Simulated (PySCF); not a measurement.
## Run report: C$_{4}$H$_{7}$ClSi, geometry relaxation

The run: geometry relaxation of C$_{4}$H$_{7}$ClSi. Method and program: PBE0-D3(BJ)/def2-SVP geometry optimisation, gas phase (PySCF 2.14.0).

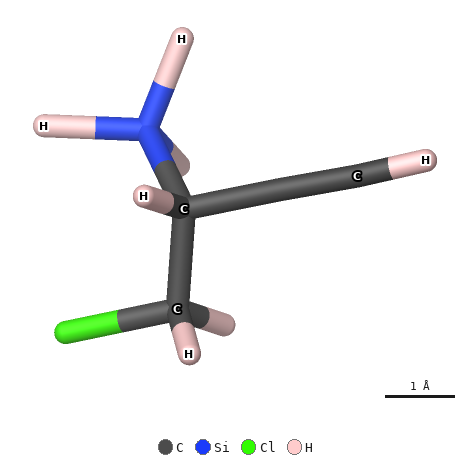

The structure as given in the input (stick view, seen at a tilt). Bond lengths as drawn: C–C 1.21 to 1.53 Å, C–Cl 1.78 Å, C–H 1.05 to 1.10 Å, C–Si 1.89 Å and H–Si 1.46 to 1.50 Å.

**Input**
```
{"job": {"xc": "PBE0", "basis": "def2-SVP", "d3": "d3bj", "grid": 1, "shake": 0.01, "kind": "geom"}, "charge": 0, "multiplicity": 1}
C      2.359900     1.054790    -0.265550
C      1.340820     0.502580     0.073270
C      0.116750    -0.184210     0.451350
Si    -1.369080     0.951240     0.197800
C      0.031010    -1.475950    -0.355030
Cl    -1.534240    -2.261190    -0.044280
H      3.222800     1.583230    -0.554460
H      0.228450    -0.428700     1.517960
H     -1.012710     2.300490     0.638330
H     -2.501950     0.452260     1.037850
H     -1.749740     0.925680    -1.211870
H      0.820630    -2.183260    -0.071530
H      0.053180    -1.253830    -1.424160
```

The first line tells a small driver script what to run in PySCF; the rest is the geometry in Å.

Launch command:
```bash
OMP_NUM_THREADS=1 python <driver script> task.json out
```

**What the program printed**
```
step   0  E = -905.44256764  max force = 0.020377
step   1  E = -905.44541877  max force = 0.005648
step   2  E = -905.44567574  max force = 0.001612
step   3  E = -905.44568927  max force = 0.000705
step   4  E = -905.44569461  max force = 0.000199
optimisation converged
```

**Trajectory as extended XYZ (Å, eV, eV/Å), 5 frames, from step=0 to step=4**
```
13
Properties=species:S:1:pos:R:3:forces:R:3 step=0 energy=-24638.34723
C     2.3599    1.0548   -0.2656   -0.4202  -0.1260   0.1059
C     1.3408    0.5026    0.0733   -0.2390  -0.0783   0.0488
C     0.1168   -0.1842    0.4513    1.0478  -0.1372  -0.1504
Si   -1.3691    0.9512    0.1978   -0.5895  -0.3621   0.6719
C     0.0310   -1.4760   -0.3550   -0.3605   0.1144   0.3093
Cl   -1.5342   -2.2612   -0.0443   -0.2585  -0.3955   0.0235
H     3.2228    1.5832   -0.5545    0.8050   0.4122  -0.2590
H     0.2284   -0.4287    1.5180   -0.3257  -0.0653   0.1909
H    -1.0127    2.3005    0.6383    0.1592   0.5111   0.0969
H    -2.5019    0.4523    1.0378    0.0067   0.1220  -0.0659
H    -1.7497    0.9257   -1.2119   -0.1044   0.0590  -0.6157
H     0.8206   -2.1833   -0.0715    0.0639   0.0076  -0.1508
H     0.0532   -1.2538   -1.4242    0.2152  -0.0621  -0.2054
13
Properties=species:S:1:pos:R:3:forces:R:3 step=1 energy=-24638.42481
C     1.5584   -1.1701   -1.2270    0.1906   0.1134  -0.0784
C     0.5590   -1.7593   -0.8810   -0.1351  -0.0177   0.0281
C    -0.6613   -2.4487   -0.5013   -0.1635  -0.0743   0.0683
Si   -2.1678   -1.2712   -0.7181    0.0272   0.0347  -0.0753
C    -0.7927   -3.7481   -1.2967   -0.1089  -0.1239  -0.0048
Cl   -2.2920   -4.6612   -0.8829    0.2904   0.2707  -0.0515
H     2.4459   -0.6397   -1.5254   -0.0588  -0.0502   0.0211
H    -0.6158   -2.6976    0.5731    0.0080  -0.0125   0.0515
H    -1.7672    0.0933   -0.2648    0.0167  -0.0331   0.0127
H    -3.3448   -1.7199    0.0765    0.0138  -0.0457   0.0209
H    -2.5186   -1.2306   -2.1691    0.0021  -0.0008  -0.0048
H     0.0573   -4.4157   -1.0943   -0.0559  -0.0117  -0.0151
H    -0.8258   -3.5372   -2.3755   -0.0267  -0.0490   0.0272
13
Properties=species:S:1:pos:R:3:forces:R:3 step=2 energy=-24638.43180
C     1.5590   -1.1659   -1.2284   -0.0177  -0.0120  -0.0068
C     0.5587   -1.7546   -0.8783    0.0193   0.0529   0.0109
C    -0.6597   -2.4484   -0.4980    0.0220  -0.0078   0.0088
Si   -2.1657   -1.2776   -0.7237   -0.0254   0.0173  -0.0185
C    -0.7907   -3.7434   -1.2967   -0.0829  -0.0616   0.0156
Cl   -2.2968   -4.6126   -0.8753    0.0167  -0.0033  -0.0119
H     2.4459   -0.6404   -1.5298    0.0062  -0.0032  -0.0012
H    -0.6174   -2.6989    0.5779    0.0074  -0.0005  -0.0092
H    -1.7686    0.0824   -0.2583    0.0062  -0.0039   0.0074
H    -3.3373   -1.7460    0.0693    0.0069   0.0018   0.0013
H    -2.5112   -1.2336   -2.1761    0.0056   0.0021   0.0034
H     0.0453   -4.4263   -1.0931    0.0106   0.0051  -0.0006
H    -0.8267   -3.5407   -2.3758    0.0249   0.0131   0.0006
13
Properties=species:S:1:pos:R:3:forces:R:3 step=3 energy=-24638.43217
C     1.5569   -1.1655   -1.2297   -0.0089  -0.0077  -0.0085
C     0.5569   -1.7531   -0.8772   -0.0035   0.0142   0.0093
C    -0.6611   -2.4491   -0.4971    0.0114  -0.0107  -0.0020
Si   -2.1657   -1.2756   -0.7241   -0.0055   0.0050  -0.0063
C    -0.7918   -3.7458   -1.2954   -0.0363  -0.0201   0.0105
Cl   -2.2974   -4.6169   -0.8807    0.0099   0.0067  -0.0050
H     2.4443   -0.6423   -1.5335    0.0040   0.0000   0.0009
H    -0.6191   -2.6993    0.5787    0.0057   0.0038  -0.0026
H    -1.7645    0.0818   -0.2548    0.0010  -0.0011   0.0047
H    -3.3378   -1.7432    0.0682   -0.0010   0.0001  -0.0002
H    -2.5089   -1.2285   -2.1767    0.0033   0.0023   0.0014
H     0.0449   -4.4272   -1.0895    0.0055   0.0028   0.0010
H    -0.8218   -3.5413   -2.3743    0.0142   0.0048  -0.0030
13
Properties=species:S:1:pos:R:3:forces:R:3 step=4 energy=-24638.43232
C     1.5543   -1.1672   -1.2326    0.0026  -0.0014  -0.0091
C     0.5548   -1.7530   -0.8759   -0.0066  -0.0056   0.0043
C    -0.6625   -2.4499   -0.4955   -0.0042  -0.0035  -0.0053
Si   -2.1655   -1.2738   -0.7243    0.0048  -0.0047   0.0064
C    -0.7924   -3.7474   -1.2936    0.0065   0.0102   0.0012
Cl   -2.2997   -4.6166   -0.8876   -0.0029   0.0011  -0.0010
H     2.4423   -0.6464   -1.5395   -0.0002   0.0011   0.0030
H    -0.6210   -2.6994    0.5803    0.0041   0.0050   0.0027
H    -1.7617    0.0806   -0.2486   -0.0020   0.0006   0.0019
H    -3.3399   -1.7417    0.0646   -0.0032   0.0002  -0.0034
H    -2.5041   -1.2217   -2.1775    0.0014   0.0025  -0.0013
H     0.0441   -4.4281   -1.0836   -0.0026  -0.0028   0.0020
H    -0.8138   -3.5414   -2.3726    0.0022  -0.0027  -0.0013
```

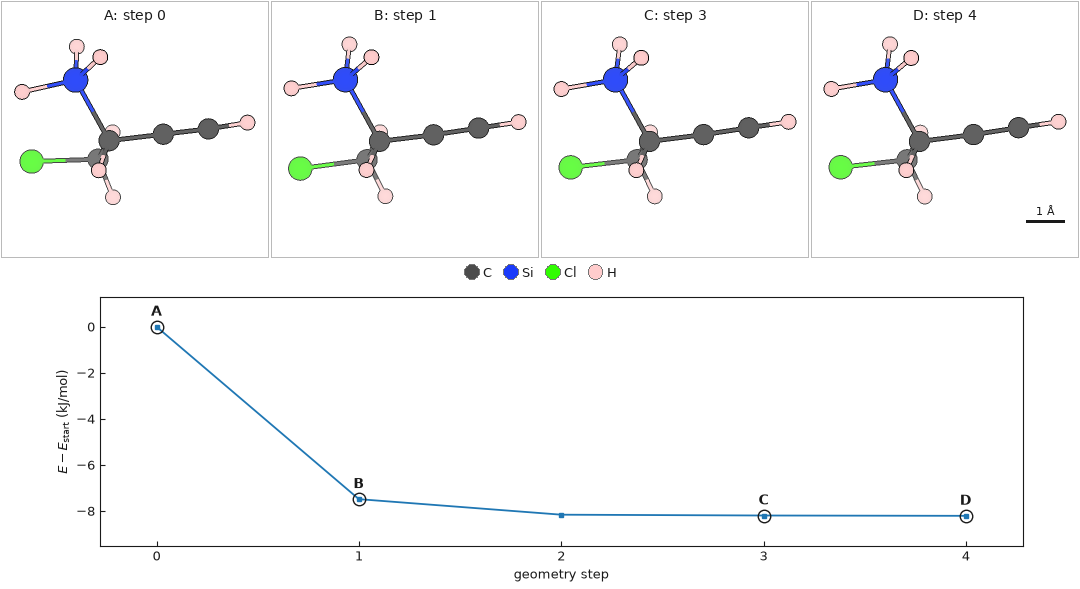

Frames of the relaxation (ball-and-stick view, seen at a tilt) above the curves, on which the letters mark them (steps are counted from 0).

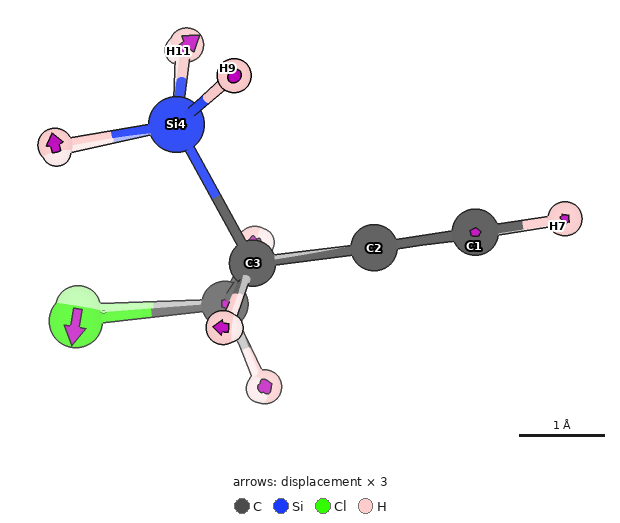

Start (faint) and end (solid) with the displacements as pink arrows, magnified 3 times (ball-and-stick view, seen at a tilt). The two geometries are laid on each other by the best rigid fit. Over 4 geometry steps the energy falls by 8.21 kJ/mol. Largest force component: 1 eV/Å at the start, 0.01 eV/Å at the end. The atom that moves furthest after the best rigid fit is Cl6 (0.15 Å). By element the largest moves are Cl 0.15 Å, H 0.11 Å, C 0.04 Å, Si 0.02 Å. Among the contacts that change: C3–Si4 1.887 → 1.922 Å, Si4–H11 1.460 → 1.493 Å, C1–H7 1.052 → 1.074 Å, C5–Cl6 1.779 → 1.787 Å. Among the angles that change: Si4–C3–H8 110.1° → 106.5°, C2–C3–H8 105.8° → 109.4°, H12–C5–H13 111.7° → 108.6°. (Atoms are counted from 1 in the order of the input.)

**Key numbers**

| quantity | value |
| --- | --- |
| outcome | converged |
| total energy | −905.445695 hartree |
| dipole moment | 1.26 D |
| point group | C1 |
| hardware | 1 CPU thread, shared host |
| wall time | 23 s |
| peak memory | 0.51 GiB |

Hardware: one thread of Intel Xeon 6975P-C. The machine was shared with other jobs.
